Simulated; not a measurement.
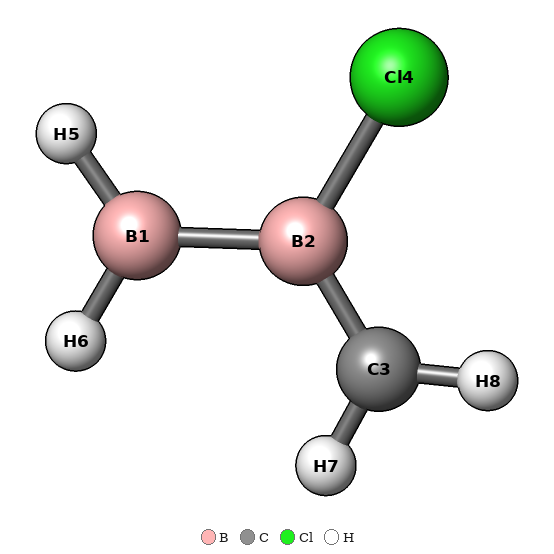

Atoms carry their numbers in the input. The species has charge −1 and is a spin singlet. The computed structure is the end point of a PBE0-D4/def2-TZVPD optimisation. No frequency run is at hand to confirm it as a minimum.

### What is the geometry at C3?

C3 has 3 neighbours (B2 at 1.45, H7 at 1.09, H8 at 1.09 Å); the arrangement is trigonal planar.

### How are the neighbours of atom 2 arranged?

B2 has 3 neighbours (B1 at 1.65, C3 at 1.45, Cl4 at 1.89 Å); the arrangement is trigonal planar.

### Describe the coordination of atom 1.

B1 has 3 neighbours (B2 at 1.65, H5 at 1.21, H6 at 1.22 Å); the arrangement is trigonal planar.

Cost: the PBE0-D4/def2-TZVPD relaxation behind this (8 atoms in its input) took 41 s (wall time) on 2 threads of Arm Neoverse V2. The host was shared with other jobs. The program was a development build.
